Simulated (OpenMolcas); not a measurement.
# A workflow on [VCl4]2− ([VCl4]2-)

Aim: a series of 11 runs (ROHF/ANO-RCC-MB, CASSCF(3,5)/ANO-RCC-VDZ, CASPT2(3,5)/ANO-RCC-VDZ, SC-NEVPT2(3,5)/ANO-RCC-VDZ, MC-PDFT[tOPBE](3,5)/ANO-RCC-VDZ, CASPT2[IPEA 0](3,5)/ANO-RCC-VDZ) of Cl4V. 

Program for the calculation: OpenMolcas 26.06.

1 further run of the same task is left out (it didn't finish).

## (1) Starting point

[VCl4]2−: 5 atoms, total charge -2, spin state quartet. SMILES: `[Cl][V-2]([Cl])([Cl])[Cl]`. The shape comes from GFN2-xTB, which is rough for such elements, and wasn't checked as a minimum.

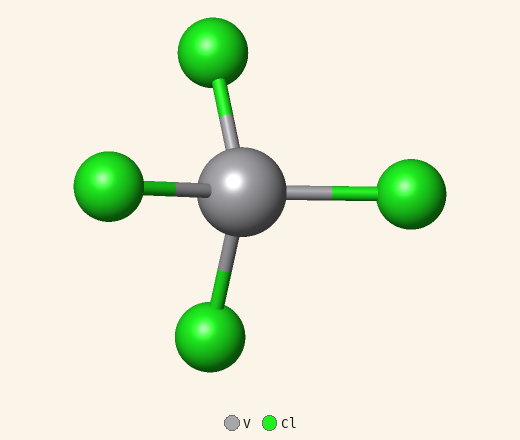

Viewed from a chosen angle; vanadium grey, chlorine green.

## (2) The energy at ROHF/ANO-RCC-MB (DKH2) (run 1)

step1.input

```
&gateway
 basisset
 V.ANO-RCC-MB....
 V1 0.069030 -0.139370 -0.111880 angstrom
 End of Basis
 basisset
 Cl.ANO-RCC-MB....
 Cl2 0.215150 -0.347000 2.115220 angstrom
 Cl3 2.284940 0.569050 -0.466430 angstrom
 Cl4 -0.937700 1.623950 -1.063640 angstrom
 Cl5 -1.631420 -1.706630 -0.473270 angstrom
 End of Basis

&seward
 relativistic
 R02E00

&scf
 uhf
 charge
 -2
 spin
 4
 prorbitals
 1 1

&rasscf
 fileorb
 $Project.UnaOrb
 spin
 4
 nactel
 3 0 0
 inactive
 45
 ras2
 3
 outorbitals
 Canonical
 orblisting
 Nothing
```

Run with:

```
$ export MOLCAS_MEM=1860
$ pymolcas step1.input > step1.log
```

Log:

```text
--- Start Module: gateway ---
[...]
--- Stop Module: gateway /rc=_RC_ALL_IS_WELL_ ---
[...]
      Basis functions           54
[...]
--- Start Module: scf ---
[...]
       Convergence after  23 Iterations
[...]
::    Total SCF energy                              -2792.0210677447
[...]
      Total spin, S                                     1.5018245031
[...]
--- Stop Module: scf /rc=_RC_ALL_IS_WELL_ ---
[...]
--- Start Module: rasscf ---
[...]
      Number of active orbitals                  3
[...]
      Spin quantum number                      1.5
[...]
      Active orbitals                            3
[...]
      Number of CSFs                             1
[...]
      Number of root(s) required                 1
[...]
      Convergence after 11 iterations
[...]
      printout of CI-coefficients larger than  0.05 for root  1
      energy=   -2792.019731
      conf/sym  111     Coeff  Weight
             1  uuu   1.00000 1.00000
      Natural orbitals and occupation numbers for root  1
      sym 1:   1.000000   1.000000   1.000000
      ************************************************************************************************************************
      *                                                    Final results                                                     *
[...]
::    RASSCF root number  1 Total energy:  -2792.01973096
[...]
      Total electronic charge=   93.000000
      Total            charge=   -2.000000
[...]
      Dipole Moment (debye):
      Origin of the operator (angstrom)=    0.0058   -0.0117   -0.0094
                   X=  5.5667E-01               Y= -1.1817E+00               Z= -9.3645E-01           Total=  1.6073E+00
      Center of Charge (angstrom)
[...]
--- Stop Module: rasscf /rc=_RC_ALL_IS_WELL_ ---
[...]
```

Wall time 9 s (1 thread of Arm Neoverse V2, shared host); peak memory 0.39 GiB.

## (3) The excited states at CASSCF(3,5)/ANO-RCC-VDZ (DKH2, RICD fitting, 10 states averaged) (run 2)

step2.inp

```
&GATEWAY
 BasisSet
 V.ANO-RCC-MB....
 V1 0.069030 -0.139370 -0.111880 angstrom
 End of Basis
 BasisSet
 Cl.ANO-RCC-MB....
 Cl2 0.215150 -0.347000 2.115220 angstrom
 Cl3 2.284940 0.569050 -0.466430 angstrom
 Cl4 -0.937700 1.623950 -1.063640 angstrom
 Cl5 -1.631420 -1.706630 -0.473270 angstrom
 End of Basis

&SEWARD
 Relativistic=R02E00

&RASSCF
 FileOrb=$CurrDir/step1.RasOrb
 Alter=1
 1 49 52
 Spin=4
 Nactel=3 0 0
 Inactive=45
 Ras2=5
 CIRoot=10 10 1
 OrbListing=Nothing
>>> COPY $Project.RunFile RUNFIL1
>>> COPY $Project.RasOrb INPORB

&GATEWAY
 BasisSet
 V.ANO-RCC-VDZ....
 V1 0.069030 -0.139370 -0.111880 angstrom
 End of Basis
 BasisSet
 Cl.ANO-RCC-VDZ....
 Cl2 0.215150 -0.347000 2.115220 angstrom
 Cl3 2.284940 0.569050 -0.466430 angstrom
 Cl4 -0.937700 1.623950 -1.063640 angstrom
 Cl5 -1.631420 -1.706630 -0.473270 angstrom
 End of Basis
 RICD

&SEWARD
 Relativistic=R02E00
>>> COPY $Project.RunFile RUNFIL2

&EXPBAS

&RASSCF
 FileOrb=$Project.ExpOrb
 Spin=4
 Nactel=3 0 0
 Inactive=45
 Ras2=5
 CIRoot=10 10 1
 OrbListing=Nothing
 OrbAppear=Compact
```

Run with:

```
$ export MOLCAS_MEM=1860
$ pymolcas step2.inp > step2.log
```

Log, cut to the lines that bear on the results:

```text
--- Start Module: gateway ---
[...]
      Basis functions           54
[...]
      Number of active orbitals                  5
[...]
      Spin quantum number                      1.5
[...]
      Active orbitals                            5
[...]
      Number of CSFs                            10
[...]
      Number of root(s) required                10
[...]
      Convergence after 15 iterations
[...]
      printout of CI-coefficients larger than  0.05 for root  1
      energy=   -2792.019445
      conf/sym  11111     Coeff  Weight
             1  uuu00  -0.62112 0.38578
             2  uu0u0  -0.18225 0.03322
             3  uu00u   0.09804 0.00961
             5  u0u0u   0.60283 0.36340
             7  0uuu0   0.20539 0.04218
             8  0uu0u  -0.33087 0.10947
[...]
      Natural orbitals and occupation numbers for root  1
      sym 1:   1.000000   0.012080   0.987920   0.012080   0.987920
      Natural orbitals and occupation numbers for root  2
      sym 1:   1.000000   0.951760   0.048240   0.048240   0.951760
      Natural orbitals and occupation numbers for root  3
      sym 1:   0.000023   0.999977   1.000000   0.000023   0.999977
[...]
::    RASSCF root number  1 Total energy:  -2792.01944538
::    RASSCF root number  2 Total energy:  -2792.00908977
[...]
      Basis functions           79
[...]
      Convergence after 13 iterations
[...]
      Natural orbitals and occupation numbers for root  7
      sym 1:   0.030199   0.030199   0.969801   1.000000   0.969801
      Natural orbitals and occupation numbers for root  8
      sym 1:   1.000000   0.421650   0.578350   0.421650   0.578350
      Natural orbitals and occupation numbers for root  9
      sym 1:   0.206873   1.000000   0.206873   0.793127   0.793127
      Natural orbitals and occupation numbers for root 10
      sym 1:   0.145193   1.000000   0.145193   0.854807   0.854807
      ************************************************************************************************************************
      *                                                    Final results                                                     *
[...]
::    RASSCF root number  7 Total energy:  -2792.06774837
::    RASSCF root number  8 Total energy:  -2792.04431001
::    RASSCF root number  9 Total energy:  -2792.01886089
::    RASSCF root number 10 Total energy:  -2792.01741535
[...]
      Total electronic charge=   93.000000
      Total            charge=   -2.000000
[...]
```

Wall time 22 s (1 thread of Arm Neoverse V2, shared host); peak memory 0.39 GiB.

The roots found:

| excited state | energy (eV) |
| --- | --- |
| 1 | 0.288 |
| 2 | 0.382 |
| 3 | 0.648 |
| 4 | 0.997 |
| 5 | 1.114 |
| 6 | 1.341 |
| 7 | 1.979 |
| 8 | 2.671 |
| 9 | 2.711 |

Runs 3 to 8 aren't shown in full; the table further down has their settings and results.

## (4) A single-point energy at CASPT2(3,5)/ANO-RCC-VDZ (DKH2, RICD fitting, ipea shift 0.25 Eh, pt2 variant SS) (run 9)

step9.inp

```
* Cl4V CASPT2

&GATEWAY
  BasisSet
  V.ANO-RCC-VDZ....
  V1 0.069030 -0.139370 -0.111880 angstrom
  End of Basis
  BasisSet
  Cl.ANO-RCC-VDZ....
  Cl2 0.215150 -0.347000 2.115220 angstrom
  Cl3 2.284940 0.569050 -0.466430 angstrom
  Cl4 -0.937700 1.623950 -1.063640 angstrom
  Cl5 -1.631420 -1.706630 -0.473270 angstrom
  End of Basis
  RICD

&SEWARD
  Relativistic=R02E00

&RASSCF
  FileOrb=$CurrDir/step2.RasOrb
  Spin=4
  Nactel=3 0 0
  Inactive=45
  Ras2=5
  OrbListing=Nothing
  OrbAppear=Compact

&CASPT2
  Imaginary=0.1
```

Run with:

```
$ export MOLCAS_MEM=1860
$ pymolcas step9.inp > step9.log
```

Log:

```text
--- Start Module: gateway ---
[...]
--- Stop Module: gateway /rc=_RC_ALL_IS_WELL_ ---
[...]
      Basis functions           79
[...]
--- Start Module: rasscf ---
[...]
      Number of active orbitals                  5
[...]
      Spin quantum number                      1.5
[...]
      Active orbitals                            5
[...]
      Number of CSFs                            10
[...]
      Number of root(s) required                 1
[...]
      Convergence after 33 iterations
[...]
      printout of CI-coefficients larger than  0.05 for root  1
      energy=   -2792.118287
      conf/sym  11111     Coeff  Weight
             3  uu00u   0.11057 0.01223
             4  u0uu0   0.99387 0.98777
      Natural orbitals and occupation numbers for root  1
      sym 1:   1.000000   0.012225   0.987775   0.987775   0.012225
      ************************************************************************************************************************
      *                                                    Final results                                                     *
[...]
::    RASSCF root number  1 Total energy:  -2792.11828724
[...]
      Total electronic charge=   93.000000
      Total            charge=   -2.000000
[...]
      Dipole Moment (debye):
      Origin of the operator (angstrom)=    0.0058   -0.0117   -0.0094
                   X=  5.9802E-01               Y= -1.2678E+00               Z= -1.0048E+00           Total=  1.7246E+00
      Center of Charge (angstrom)
[...]
--- Stop Module: rasscf /rc=_RC_ALL_IS_WELL_ ---
[...]
--- Start Module: caspt2 ---
[...]
      E2 (Variational):          -0.3444404924
      Total energy:           -2792.4627277357
[...]
      Reference weight:           0.88513
[...]
::    CASPT2 Root  1     Total energy:  -2792.46272774
[...]
--- Stop Module: caspt2 /rc=_RC_ALL_IS_WELL_ ---
[...]
```

It took 11 s on 1 thread of Arm Neoverse V2, shared host; peak memory 0.16 GiB.

Run 10 isn't shown in full; the table further down has it.

## (5) The vertical excitations at CASPT2[IPEA 0](3,5)/ANO-RCC-VDZ (DKH2, RICD fitting, ipea shift 0 Eh, pt2 variant XMS, 10 states averaged) (run 11)

step11.inp

```
>>> EXPORT MOLCAS_PRINT=2
&GATEWAY
BasisSet
V.ANO-RCC-VDZ....
V1 0.069030 -0.139370 -0.111880 angstrom
End of Basis
BasisSet
Cl.ANO-RCC-VDZ....
Cl2 0.215150 -0.347000 2.115220 angstrom
Cl3 2.284940 0.569050 -0.466430 angstrom
Cl4 -0.937700 1.623950 -1.063640 angstrom
Cl5 -1.631420 -1.706630 -0.473270 angstrom
End of Basis
RICD
&SEWARD
Relativistic = R02E00
&RASSCF
FileOrb = $CurrDir/step2.RasOrb
Spin = 4
Nactel = 3 0 0
Inactive = 45
Ras2 = 5
CIRoot = 10 10 1
LevShft = 1.5
OrbListing = Nothing
OrbAppear = Compact
&CASPT2
XMultistate = all
IPEA = 0
Imaginary = 0.2
```

Run with:

```
$ export MOLCAS_MEM=1860
$ pymolcas step11.inp > step11.log
```

Log, cut to the lines that bear on the results:

```text
--- Start Module: gateway ---
[...]
--- Stop Module: gateway /rc=_RC_ALL_IS_WELL_ ---
[...]
      Basis functions           79
[...]
      Number of active orbitals                  5
[...]
      Spin quantum number                      1.5
[...]
      Active orbitals                            5
[...]
      Number of CSFs                            10
[...]
      Number of root(s) required                10
[...]
      Convergence after  4 iterations
[...]
      printout of CI-coefficients larger than  0.05 for root  1
      energy=   -2792.117028
      conf/sym  11111     Coeff  Weight
             1  uuu00  -0.13361 0.01785
             2  uu0u0   0.06276 0.00394
             4  u0uu0   0.69981 0.48974
             5  u0u0u   0.08180 0.00669
             6  u00uu  -0.54937 0.30180
             7  0uuu0  -0.10095 0.01019
[...]
      Natural orbitals and occupation numbers for root  1
      sym 1:   1.000000   0.012955   0.987045   0.987045   0.012955
      Natural orbitals and occupation numbers for root  2
      sym 1:   1.000000   0.065843   0.065843   0.934157   0.934157
      Natural orbitals and occupation numbers for root  3
      sym 1:   0.000042   0.000042   1.000000   0.999958   0.999958
[...]
      Natural orbitals and occupation numbers for root  7
      sym 1:   0.030199   1.000000   0.969801   0.030199   0.969801
      Natural orbitals and occupation numbers for root  8
      sym 1:   1.000000   0.421650   0.578350   0.421650   0.578350
      Natural orbitals and occupation numbers for root  9
      sym 1:   0.206871   1.000000   0.206871   0.793129   0.793129
      Natural orbitals and occupation numbers for root 10
      sym 1:   0.145193   1.000000   0.145193   0.854807   0.854807
      ************************************************************************************************************************
      *                                                    Final results                                                     *
[...]
::    RASSCF root number  1 Total energy:  -2792.11702824
::    RASSCF root number  2 Total energy:  -2792.10644749
[...]
      Total electronic charge=   93.000000
      Total            charge=   -2.000000
[...]
::    XMS-CASPT2 Root  7     Total energy:  -2792.42303635
::    XMS-CASPT2 Root  8     Total energy:  -2792.41329497
::    XMS-CASPT2 Root  9     Total energy:  -2792.38414987
::    XMS-CASPT2 Root 10     Total energy:  -2792.38176291
[...]
```

Run time: 15 s. Hardware: 1 thread of Arm Neoverse V2, shared host; peak memory 0.16 GiB.

The roots found:

| excited state | energy (eV) |
| --- | --- |
| 1 | 0.191 |
| 2 | 0.437 |
| 3 | 0.612 |
| 4 | 1.050 |
| 5 | 1.140 |
| 6 | 1.472 |
| 7 | 1.737 |
| 8 | 2.530 |
| 9 | 2.595 |

## (6) The series

| run | level | integral approximation | task | partner | energy (Eh) | wall time |
| --- | --- | --- | --- | --- | --- | --- |
| 1 | ROHF/ANO-RCC-MB (DKH2) | none | energy | base | -2792.019731 | 9 s |
| 2 | CASSCF(3,5)/ANO-RCC-VDZ (DKH2, RICD fitting, 10 states averaged) | RICD | excited | base | -2792.117028 | 22 s |
| 3 | CASSCF(3,5)/ANO-RCC-VDZ (DKH2, RICD fitting, multiplet size 4, 10 states averaged, second multiplicity 2, second roots 10) | RICD | magnetism | base | -2792.117028 | 18 s |
| 4 | CASPT2(3,5)/ANO-RCC-VDZ (DKH2, RICD fitting, ipea shift 0.25 Eh, multiplet size 4, pt2 variant MS, 10 states averaged) | RICD | magnetism | base | -2792.463471 | 38 s |
| 5 | SC-NEVPT2(3,5)/ANO-RCC-VDZ (DKH2, RICD fitting, pt2 variant QD-SC-NEVPT2, 10 states averaged) | RICD | excited | base | -2792.451498 | 15 s |
| 6 | MC-PDFT[tOPBE](3,5)/ANO-RCC-VDZ (DKH2, RICD fitting, 10 states averaged) | RICD | excited | base | -2795.990594 | 16 s |
| 7 | CASPT2(3,5)/ANO-RCC-VDZ (DKH2, RICD fitting, ipea shift 0.25 Eh, pt2 variant SS) | RICD | energy | other spin | -2792.408192 | 16 s |
| 8 | SC-NEVPT2(3,5)/ANO-RCC-VDZ (DKH2, RICD fitting, pt2 variant SC-NEVPT2) | RICD | energy | other spin | -2792.404853 | 15 s |
| 9 | CASPT2(3,5)/ANO-RCC-VDZ (DKH2, RICD fitting, ipea shift 0.25 Eh, pt2 variant SS) | RICD | energy | base | -2792.462728 | 11 s |
| 10 | SC-NEVPT2(3,5)/ANO-RCC-VDZ (DKH2, RICD fitting, pt2 variant SC-NEVPT2) | RICD | energy | base | -2792.450716 | 10 s |
| 11 | CASPT2[IPEA 0](3,5)/ANO-RCC-VDZ (DKH2, RICD fitting, ipea shift 0 Eh, pt2 variant XMS, 10 states averaged) | RICD | excited | base | -2792.477120 | 15 s |

## (7) Results

```
                                                                                  quantity           value
                 run 11, CASPT2[IPEA 0](3,5)/ANO-RCC-VDZ: energy of the lowest of 10 roots  -2792.47712 Eh
run 11, CASPT2[IPEA 0](3,5)/ANO-RCC-VDZ: lowest excitation energy within this active space         0.19 eV
                 vertical energy of the doublet above the quartet, CASPT2(3,5)/ANO-RCC-VDZ        1.484 eV
              vertical energy of the doublet above the quartet, SC-NEVPT2(3,5)/ANO-RCC-VDZ        1.248 eV
```

**Reading.** At CASPT2(3,5)/ANO-RCC-VDZ: at this shape the doublet lies 1.48 eV (34 kcal/mol) above the quartet. At SC-NEVPT2(3,5)/ANO-RCC-VDZ: at this shape the doublet lies 1.25 eV (120 kJ/mol) above the quartet. In run 1 the basis is minimal, so the values are rough. All runs together took 3.1 min, the longest 38 s.

A small anion of this charge may not be bound in the gas phase; the finite basis can hold electrons that would leave.
